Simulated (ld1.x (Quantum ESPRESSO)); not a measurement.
# Run report: Zr, pseudopotential generation

Zirconium (Zr, Z = 40), core [Ar] 3d10, reference valence 4s2 4p6 4d2 5s1 5p0 (an ion of charge +1), valence charge 12. Computed at this level: PAW potential, LDA (PZ), fully relativistic, made with ld1.x (Quantum ESPRESSO) 7.5.

## Input file
```
 &input
   title='Zr', zed=40., rel=2, dft='PZ', iswitch=3,
   config='[Kr] 4d2 5s1 5p0', rel_dist='average',
   nld=5, rlderiv=2.90, eminld=-7.0, emaxld=5.0, deld=0.02
 /
 &inputp
   pseudotype=3, lpaw=.true., tm=.true., lloc=-2, rcloc=2.10,
   nlcc=.true., new_core_ps=.true., rcore=1.00,
   which_augfun='PSQ', rmatch_augfun_nc=.true.,
   file_pseudopw='Zr.UPF', file_wfcaegen='ae.wfc', file_wfcncgen='nc.wfc', file_beta='beta', file_chi='chi', file_wfcusgen='us.wfc'
 /
6
4S  1  0   2.00   0.00  1.55  1.65  0.0
5S  2  0   1.00   0.00  1.55  1.65  0.0
4P  2  1   6.00   0.00  1.80  1.95  0.0
5P  3  1   0.00   0.00  1.80  1.95  0.0
4D  3  2   2.00   0.00  2.05  2.65  0.0
4D  3  2   0.00   0.55  2.05  2.65  0.0
 &test
   configts(1)='4s2 4p6 4d2 5s1 5p0'
 /
```

## Input of the test run
```
 &input
   title='Zr', zed=40., rel=2, dft='PZ', iswitch=2,
   config='[Kr] 4d2 5s1 5p0', rel_dist='average'
 /
 &test
   file_pseudo='Zr.UPF', nconf=8,
   configts(1)='4s2 4p6 4d2 5s1 5p0',
   configts(2)='4s2 4p6 4d2 5s2 5p0',
   configts(3)='4s2 4p6 4d2 5s0 5p0',
   configts(4)='4s2 4p6 4d1 5s0 5p0',
   configts(5)='4s2 4p6 4d2.5 5s1.5 5p0',
   configts(6)='4s2 4p6 4d3 5s0 5p0',
   configts(7)='4s2 4p6 4d1 5s2 5p0',
   configts(8)='4s2 4p6 4d3 5s1 5p0'
 /
```

Command:
```bash
ld1.x < Zr.in > Zr.out
```

## Output
```
     Program LD1 v.7.5
     --------------------------- All-electron run ----------------------------

     Zr
     dirac relativistic calculation

     atomic number is 40.00
     dft =PZ   lsd =0 sic =0 latt =0  beta=0.20 tr2=1.0E-14
     Exchange-correlation= PZ
                           (   1   1   0   0   0   0   0)
     mesh =1225 r(mesh) = 100.59681 a.u. xmin = -7.00 dx = 0.01250
     1 Ry =  13.60569312 eV, c = 137.03599908

     n l j   nl                  e(Ry)          e(Ha)          e(eV)
     Spin orbit split results
     1 0 0.5 1S 1( 2.00)     -1308.1358      -654.0679    -17798.0949
     2 0 0.5 2S 1( 2.00)      -181.6921       -90.8460     -2472.0469
     2 1 0.5 2P 1( 2.00)      -166.4890       -83.2445     -2265.1988
     2 1 1.5 2P 1( 4.00)      -160.1897       -80.0948     -2179.4915
     3 0 0.5 3S 1( 2.00)       -30.1483       -15.0741      -410.1883
     3 1 0.5 3P 1( 2.00)       -24.4859       -12.2429      -333.1472
     3 1 1.5 3P 1( 4.00)       -23.4814       -11.7407      -319.4810
     4 0 0.5 4S 1( 2.00)        -4.5013        -2.2507       -61.2436
     4 1 0.5 4P 1( 2.00)        -2.9745        -1.4873       -40.4702
     4 1 1.5 4P 1( 4.00)        -2.8417        -1.4209       -38.6638
     3 2 1.5 3D 1( 4.00)       -13.4574        -6.7287      -183.0971
     3 2 2.5 3D 1( 6.00)       -13.2737        -6.6369      -180.5982
     4 2 1.5 4D 1( 0.80)        -0.7550        -0.3775       -10.2725
     4 2 2.5 4D 1( 1.20)        -0.7446        -0.3723       -10.1309
     5 0 0.5 5S 1( 1.00)        -0.7513        -0.3757       -10.2220
     5 1 0.5 5P 1( 0.00)        -0.4818        -0.2409        -6.5558
     5 1 1.5 5P 1( 0.00)        -0.4692        -0.2346        -6.3837
     Averaged results
     1 0     1S 1( 2.00)     -1308.1358      -654.0679    -17798.0949
     2 0     2S 1( 2.00)      -181.6921       -90.8460     -2472.0469
     2 1     2P 1( 6.00)      -162.2895       -81.1447     -2208.0606
     3 0     3S 1( 2.00)       -30.1483       -15.0741      -410.1883
     3 1     3P 1( 6.00)       -23.8162       -11.9081      -324.0364
     4 0     4S 1( 2.00)        -4.5013        -2.2507       -61.2436
     4 1     4P 1( 6.00)        -2.8860        -1.4430       -39.2659
     3 2     3D 1(10.00)       -13.3472        -6.6736      -181.5977
     4 2     4D 1( 2.00)        -0.7488        -0.3744       -10.1876
     5 0     5S 1( 1.00)        -0.7513        -0.3757       -10.2220
     5 1     5P 1( 0.00)        -0.4734        -0.2367        -6.4411

     final scf error:  9.7E-15 reached in  33 iterations

     Etot =   -7189.501048 Ry,   -3594.750524 Ha,  -97818.144960 eV

     Ekin =    7427.615583 Ry,    3713.807791 Ha,  101057.858255 eV
     Encl =  -17339.709939 Ry,   -8669.854970 Ha, -235918.772275 eV
     Eh   =    2942.433968 Ry,    1471.216984 Ha,   40033.853602 eV
     Exc  =    -219.840659 Ry,    -109.920329 Ha,   -2991.084542 eV

     normalization and overlap integrals

     s(1S/1S) =  1.000000  <r> =   0.0371  <r2> =    0.0019  r(max) =   0.0241
     s(2S/2S) =  1.000000  <r> =   0.1625  <r2> =    0.0312  r(max) =   0.1368
     s(2P/2P) =  1.000000  <r> =   0.1387  <r2> =    0.0236  r(max) =   0.1066
     s(2P/2P) =  1.000000  <r> =   0.1431  <r2> =    0.0250  r(max) =   0.1107
     s(3S/3S) =  1.000000  <r> =   0.4592  <r2> =    0.2420  r(max) =   0.4111
     s(3P/3P) =  1.000000  <r> =   0.4555  <r2> =    0.2422  r(max) =   0.3960
     s(3P/3P) =  1.000000  <r> =   0.4661  <r2> =    0.2533  r(max) =   0.4060
     s(4S/4S) =  1.000000  <r> =   1.2117  <r2> =    1.6673  r(max) =   1.0764
     s(4P/4P) =  1.000000  <r> =   1.3462  <r2> =    2.0823  r(max) =   1.1602
     s(4P/4P) =  1.000000  <r> =   1.3779  <r2> =    2.1820  r(max) =   1.1896
     s(3D/3D) =  1.000000  <r> =   0.4507  <r2> =    0.2460  r(max) =   0.3451
     s(3D/3D) =  1.000000  <r> =   0.4543  <r2> =    0.2497  r(max) =   0.3495
     s(4D/4D) =  1.000000  <r> =   2.1302  <r2> =    5.5077  r(max) =   1.5859
     s(4D/4D) =  1.000000  <r> =   2.1504  <r2> =    5.6126  r(max) =   1.6058
     s(5S/5S) =  1.000000  <r> =   3.3921  <r2> =   12.9764  r(max) =   2.9628
     s(5P/5P) =  1.000000  <r> =   4.1574  <r2> =   19.5500  r(max) =   3.6187
     s(5P/5P) =  1.000000  <r> =   4.2367  <r2> =   20.2920  r(max) =   3.7103

     ------------------------ End of All-electron run ------------------------

     --------------------- Generating PAW atomic setup --------------------

      Generating local potential from pseudized AE potential:
      Matching radius rcloc =   2.1000
      Enforcing V''(0)=0 (lloc=-2)

      Local pseudo, rcloc= 2.088 Estimated cut-off energy=     7.26 Ry

      Computing core charge for nlcc:

       r > 1.01 : true rho core
      Core charge pseudized with two Bessel functions
      Integrated core pseudo-charge :   7.03

     Fully relativistic calculation: |psi|^2

     Wfc 4S LC norm =  0.99976174 SC norm =  0.00023824 missing  0.00000002
     Speed at rcutus      0.557 a.u.,  v/c =  0.004067,  (v/c)^2 = -0.00001654

     Wfc 5S LC norm =  0.99996447 SC norm =  0.00003304 missing  0.00000248
     Speed at rcutus      0.289 a.u.,  v/c =  0.002111,  (v/c)^2 =  0.00000445

     Wfc 4P LC norm =  0.99980501 SC norm =  0.00019495 missing  0.00000004
     Speed at rcutus      0.241 a.u.,  v/c =  0.001758,  (v/c)^2 = -0.00000309

     Wfc 4P LC norm =  0.99981270 SC norm =  0.00018715 missing  0.00000015
     Speed at rcutus      0.139 a.u.,  v/c =  0.001015,  (v/c)^2 = -0.00000103

     Wfc 5P LC norm =  0.99997582 SC norm =  0.00002378 missing  0.00000040
     Speed at rcutus      0.237 a.u.,  v/c =  0.001729,  (v/c)^2 =  0.00000299

     Wfc 5P LC norm =  0.99997655 SC norm =  0.00001955 missing  0.00000390
     Speed at rcutus      0.200 a.u.,  v/c =  0.001463,  (v/c)^2 =  0.00000214

     Wfc 4D LC norm =  0.99991533 SC norm =  0.00008464 missing  0.00000004
     Speed at rcutus      0.455 a.u.,  v/c =  0.003319,  (v/c)^2 =  0.00001102

     Wfc 4D LC norm =  0.99991680 SC norm =  0.00008047 missing  0.00000273
     Speed at rcutus      0.461 a.u.,  v/c =  0.003364,  (v/c)^2 =  0.00001132
      Wfc-us  4S rcutus= 1.667  Estimated cut-off energy=    18.84 Ry
      Wfc-us  5S rcutus= 1.667  Estimated cut-off energy=    35.51 Ry
      Wfc-us  4P rcutus= 1.937  Estimated cut-off energy=    22.25 Ry
      Wfc-us  4P rcutus= 1.937  Estimated cut-off energy=    22.15 Ry
      Wfc-us  5P rcutus= 1.937  Estimated cut-off energy=    40.01 Ry
      Wfc-us  5P rcutus= 1.937  Estimated cut-off energy=    39.22 Ry
      Wfc-us  4D rcutus= 2.681  Estimated cut-off energy=    16.17 Ry
      Wfc-us  4D rcutus= 2.681  Estimated cut-off energy=    16.15 Ry
      Wfc-us  4D rcutus= 2.681  Estimated cut-off energy=    28.86 Ry
      Wfc-us  4D rcutus= 2.681  Estimated cut-off energy=    28.76 Ry

     Required augmentation: PSQ   radius:    2.650000

     Q pseudized with Bessel functions
     Expected ecutrho=     143.8793 due to l1=  0   l2=  2

     Estimated PAW energy = -298.484968 Ryd

     The PAW screened D coefficients
     0.40694     0.20944     0.00000     0.00000     0.00000     0.00000
     0.00000     0.00000     0.00000     0.00000
     0.20944     0.05108     0.00000     0.00000     0.00000     0.00000
     0.00000     0.00000     0.00000     0.00000
     0.00000     0.00000    -1.84258     0.00000    -0.48856     0.00000
     0.00000     0.00000     0.00000     0.00000
     0.00000     0.00000     0.00000    -1.63143     0.00000    -0.43943
     0.00000     0.00000     0.00000     0.00000
     0.00000     0.00000    -0.48856     0.00000    -0.29852     0.00000
     0.00000     0.00000     0.00000     0.00000
     0.00000     0.00000     0.00000    -0.43943     0.00000    -0.23542
     0.00000     0.00000     0.00000     0.00000
     0.00000     0.00000     0.00000     0.00000     0.00000     0.00000
    -0.53629     0.00000    -0.32824     0.00000
     0.00000     0.00000     0.00000     0.00000     0.00000     0.00000
     0.00000    -0.51961     0.00000    -0.32013
     0.00000     0.00000     0.00000     0.00000     0.00000     0.00000
    -0.32824     0.00000    -1.03796     0.00000
     0.00000     0.00000     0.00000     0.00000     0.00000     0.00000
     0.00000    -0.32013     0.00000    -0.96868

     The PAW descreened D coefficients (US)
    -2.81092    -1.00707     0.00000     0.00000     0.00000     0.00000
     0.00000     0.00000     0.00000     0.00000
    -1.00707    -0.41667     0.00000     0.00000     0.00000     0.00000
     0.00000     0.00000     0.00000     0.00000
     0.00000     0.00000    -1.64136     0.00000    -1.15370     0.00000
     0.00000     0.00000     0.00000     0.00000
     0.00000     0.00000     0.00000    -1.57278     0.00000    -0.75746
     0.00000     0.00000     0.00000     0.00000
     0.00000     0.00000    -1.15370     0.00000    -0.59398     0.00000
     0.00000     0.00000     0.00000     0.00000
     0.00000     0.00000     0.00000    -0.75746     0.00000    -0.46761
     0.00000     0.00000     0.00000     0.00000
     0.00000     0.00000     0.00000     0.00000     0.00000     0.00000
     0.49465     0.00000    -0.05631     0.00000
     0.00000     0.00000     0.00000     0.00000     0.00000     0.00000
     0.00000     0.47390     0.00000    -0.03806
     0.00000     0.00000     0.00000     0.00000     0.00000     0.00000
    -0.05631     0.00000    -1.67770     0.00000
     0.00000     0.00000     0.00000     0.00000     0.00000     0.00000
     0.00000    -0.03806     0.00000    -1.54057

     ------------------- End of pseudopotential generation -------------------

     --------------------------- All-electron run ----------------------------

     Zr
     dirac relativistic calculation

     atomic number is 40.00
     dft = SLA  PZ   NOGX NOGC   lsd =0 sic =0 latt =0  beta=0.20 tr2=1.0E-14
     Exchange-correlation=  SLA  PZ   NOGX NOGC
                           (   1   1   0   0   0   0   0)
     mesh =1225 r(mesh) = 100.59681 a.u. xmin = -7.00 dx = 0.01250
     1 Ry =  13.60569312 eV, c = 137.03599908

     n l j   nl                  e(Ry)          e(Ha)          e(eV)
     Spin orbit split results
     1 0 0.5 1S 1( 2.00)     -1308.1358      -654.0679    -17798.0949
     2 0 0.5 2S 1( 2.00)      -181.6921       -90.8460     -2472.0469
     2 1 0.5 2P 1( 2.00)      -166.4890       -83.2445     -2265.1988
     2 1 1.5 2P 1( 4.00)      -160.1897       -80.0948     -2179.4915
     3 0 0.5 3S 1( 2.00)       -30.1483       -15.0741      -410.1883
     3 1 0.5 3P 1( 2.00)       -24.4859       -12.2429      -333.1472
     3 1 1.5 3P 1( 4.00)       -23.4814       -11.7407      -319.4810
     4 0 0.5 4S 1( 2.00)        -4.5013        -2.2507       -61.2436
     4 1 0.5 4P 1( 2.00)        -2.9745        -1.4873       -40.4702
     4 1 1.5 4P 1( 4.00)        -2.8417        -1.4209       -38.6638
     3 2 1.5 3D 1( 4.00)       -13.4574        -6.7287      -183.0971
     3 2 2.5 3D 1( 6.00)       -13.2737        -6.6369      -180.5982
     4 2 1.5 4D 1( 0.80)        -0.7550        -0.3775       -10.2725
     4 2 2.5 4D 1( 1.20)        -0.7446        -0.3723       -10.1309
     5 0 0.5 5S 1( 1.00)        -0.7513        -0.3757       -10.2220
     5 1 0.5 5P 1( 0.00)        -0.4818        -0.2409        -6.5558
     5 1 1.5 5P 1( 0.00)        -0.4692        -0.2346        -6.3837
     Averaged results
     1 0     1S 1( 2.00)     -1308.1358      -654.0679    -17798.0949
     2 0     2S 1( 2.00)      -181.6921       -90.8460     -2472.0469
     2 1     2P 1( 6.00)      -162.2895       -81.1447     -2208.0606
     3 0     3S 1( 2.00)       -30.1483       -15.0741      -410.1883
     3 1     3P 1( 6.00)       -23.8162       -11.9081      -324.0364
     4 0     4S 1( 2.00)        -4.5013        -2.2507       -61.2436
     4 1     4P 1( 6.00)        -2.8860        -1.4430       -39.2659
     3 2     3D 1(10.00)       -13.3472        -6.6736      -181.5977
     4 2     4D 1( 2.00)        -0.7488        -0.3744       -10.1876
     5 0     5S 1( 1.00)        -0.7513        -0.3757       -10.2220
     5 1     5P 1( 0.00)        -0.4734        -0.2367        -6.4411

     final scf error:  9.7E-15 reached in  33 iterations

     Etot =   -7189.501048 Ry,   -3594.750524 Ha,  -97818.144960 eV

     Ekin =    7427.615583 Ry,    3713.807791 Ha,  101057.858255 eV
     Encl =  -17339.709939 Ry,   -8669.854970 Ha, -235918.772275 eV
     Eh   =    2942.433968 Ry,    1471.216984 Ha,   40033.853602 eV
     Exc  =    -219.840659 Ry,    -109.920329 Ha,   -2991.084542 eV

     normalization and overlap integrals

     s(1S/1S) =  1.000000  <r> =   0.0371  <r2> =    0.0019  r(max) =   0.0241
     s(2S/2S) =  1.000000  <r> =   0.1625  <r2> =    0.0312  r(max) =   0.1368
     s(2P/2P) =  1.000000  <r> =   0.1387  <r2> =    0.0236  r(max) =   0.1066
     s(2P/2P) =  1.000000  <r> =   0.1431  <r2> =    0.0250  r(max) =   0.1107
     s(3S/3S) =  1.000000  <r> =   0.4592  <r2> =    0.2420  r(max) =   0.4111
     s(3P/3P) =  1.000000  <r> =   0.4555  <r2> =    0.2422  r(max) =   0.3960
     s(3P/3P) =  1.000000  <r> =   0.4661  <r2> =    0.2533  r(max) =   0.4060
     s(4S/4S) =  1.000000  <r> =   1.2117  <r2> =    1.6673  r(max) =   1.0764
     s(4P/4P) =  1.000000  <r> =   1.3462  <r2> =    2.0823  r(max) =   1.1602
     s(4P/4P) =  1.000000  <r> =   1.3779  <r2> =    2.1820  r(max) =   1.1896
     s(3D/3D) =  1.000000  <r> =   0.4507  <r2> =    0.2460  r(max) =   0.3451
     s(3D/3D) =  1.000000  <r> =   0.4543  <r2> =    0.2497  r(max) =   0.3495
     s(4D/4D) =  1.000000  <r> =   2.1302  <r2> =    5.5077  r(max) =   1.5859
     s(4D/4D) =  1.000000  <r> =   2.1504  <r2> =    5.6126  r(max) =   1.6058
     s(5S/5S) =  1.000000  <r> =   3.3921  <r2> =   12.9764  r(max) =   2.9628
     s(5P/5P) =  1.000000  <r> =   4.1574  <r2> =   19.5500  r(max) =   3.6187
     s(5P/5P) =  1.000000  <r> =   4.2367  <r2> =   20.2920  r(max) =   3.7103

     ------------------------ End of All-electron run ------------------------

     Computing logarithmic derivative in   2.90778
     Computing logarithmic derivative in   2.90778
     Computing the partial wave expansion
     R is outside the sphere for l=    0 j= 0.50
     R is outside the sphere for l=    0 j= 0.50
     R is outside the sphere for l=    1 j= 0.50
     R is outside the sphere for l=    1 j= 0.50
     R is outside the sphere for l=    1 j= 1.50
     R is outside the sphere for l=    1 j= 1.50
     R is outside the sphere for l=    2 j= 1.50
     R is outside the sphere for l=    2 j= 1.50
     R is outside the sphere for l=    2 j= 2.50
     R is outside the sphere for l=    2 j= 2.50

     ---------------------- Testing the pseudopotential ----------------------

     Zr
     dirac relativistic calculation

     atomic number is 40.00   valence charge is 12.00
     dft = SLA  PZ   NOGX NOGC   lsd =0 sic =0 latt =0  beta=0.20 tr2=1.0E-14
     mesh =1225 r(mesh) = 100.59681 xmin = -7.00 dx = 0.01250

     n l  j  nl             e AE (Ry)       e PS (Ry)    De AE-PS (Ry)
     1 0 0.5 4S   1( 2.00)       -4.50132       -4.50132        0.00000
     2 1 0.5 4P   1( 2.00)       -2.97451       -2.97451        0.00000
     2 1 1.5 4P   1( 4.00)       -2.84174       -2.84174        0.00000
     3 2 1.5 4D   1( 0.80)       -0.75502       -0.75502        0.00000
     3 2 2.5 4D   1( 1.20)       -0.74461       -0.74461        0.00000
     2 0 0.5 5S   1( 1.00)       -0.75130       -0.75130       -0.00000
     3 1 0.5 5P   1( 0.00)       -0.48184       -0.48184       -0.00001
     3 1 1.5 5P   1( 0.00)       -0.46920       -0.46919       -0.00000

     eps = 3.8E-17  iter =  6

     Etot =   -7189.501048 Ry,   -3594.750524 Ha,  -97818.144960 eV
     Etotps =  -298.484968 Ry,    -149.242484 Ha,   -4061.094871 eV

     Ekin =     139.098327 Ry,      69.549164 Ha,    1892.529153 eV
     Encl =    -286.079818 Ry,    -143.039909 Ha,   -3892.314215 eV
     Ehrt =      68.337183 Ry,      34.168592 Ha,     929.774746 eV
     Ecxc =    -219.840660 Ry,    -109.920330 Ha,   -2991.084554 eV
     (Ecc =     -15.950134 Ry,      -7.975067 Ha,    -217.012624 eV)

     ---------------------- End of pseudopotential test ----------------------
```

## Output of the test run (extracts)
```
     ---------------------- Testing the pseudopotential ----------------------

     Zr
     dirac relativistic calculation

     atomic number is 40.00   valence charge is 12.00
     dft =SLA  PZ   NOGX NOGC   lsd =0 sic =0 latt =0  beta=0.20 tr2=1.0E-14
     mesh =1225 r(mesh) = 100.59681 xmin = -7.00 dx = 0.01250

     n l  j  nl             e AE (Ry)       e PS (Ry)    De AE-PS (Ry)
     1 0 0.5 4S   1( 2.00)       -4.50132       -4.50132        0.00000
     2 1 0.5 4P   1( 2.00)       -2.97451       -2.97451        0.00000
     2 1 1.5 4P   1( 4.00)       -2.84174       -2.84174        0.00000
     3 2 1.5 4D   1( 0.80)       -0.75502       -0.75502        0.00000
     3 2 2.5 4D   1( 1.20)       -0.74461       -0.74461        0.00000
     2 0 0.5 5S   1( 1.00)       -0.75130       -0.75130       -0.00000
     3 1 0.5 5P   1( 0.00)       -0.48184       -0.48184       -0.00001
     3 1 1.5 5P   1( 0.00)       -0.46920       -0.46919       -0.00000

     eps = 3.8E-17  iter =  6

     Etot =   -7189.501048 Ry,   -3594.750524 Ha,  -97818.144960 eV
     Etotps =  -298.484968 Ry,    -149.242484 Ha,   -4061.094871 eV

     Ekin =     139.098327 Ry,      69.549164 Ha,    1892.529153 eV
     Encl =    -286.079818 Ry,    -143.039909 Ha,   -3892.314215 eV
     Ehrt =      68.337183 Ry,      34.168592 Ha,     929.774746 eV
     Ecxc =    -219.840660 Ry,    -109.920330 Ha,   -2991.084554 eV
     (Ecc =     -15.950134 Ry,      -7.975067 Ha,    -217.012624 eV)

     ---------------------- End of pseudopotential test ----------------------
```

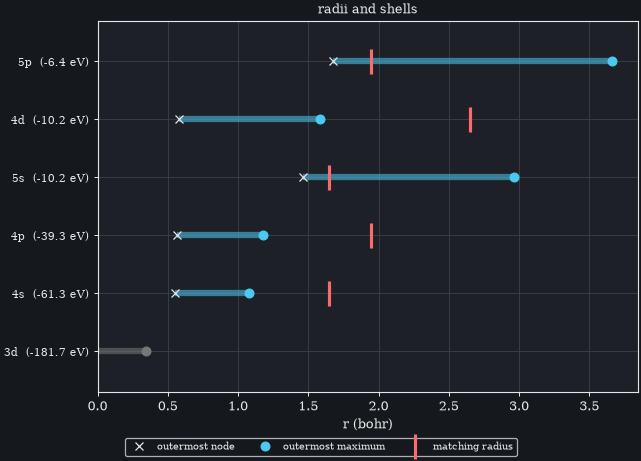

*Outer shells of the all-electron reference atom: each bar runs from the outermost node (or the nucleus) to the outermost maximum of u(r); the tick is the radius chosen for the pseudo-wave. Shells without a tick have no pseudo-wave of their own. Levels, nodes and maxima are from ld1.x, scalar-relativistic.*

- Radii against the shells: 4s: 1.65 bohr, outside the maximum; 4p: 1.95 bohr, outside the maximum; 5s: 1.65 bohr, between node and maximum; 4d: 2.65 bohr, outside the maximum; 5p: 1.95 bohr, between node and maximum. No test for ghost states or cutoffs was run on this potential, so its soundness isn't shown.

## Summary

- outcome: generated
- configuration tests: test run stopped at test 1 of 7 (negative rho)
- density cutoff estimated by the generator: 144 Ry
- range over which the phases arctan(r u′/u) at the test radius agree within 0.05 rad (a looser test near the poles than one of phase shifts): s: over the whole range computed; p1/2: over the whole range computed; p3/2: over the whole range computed; d3/2: over the whole range computed; d5/2: over the whole range computed
- hardware: 1 CPU thread, shared host
- wall time: 1.8 s

## Notes

No test for ghost states or cutoffs was run on this potential, so its soundness isn't shown.
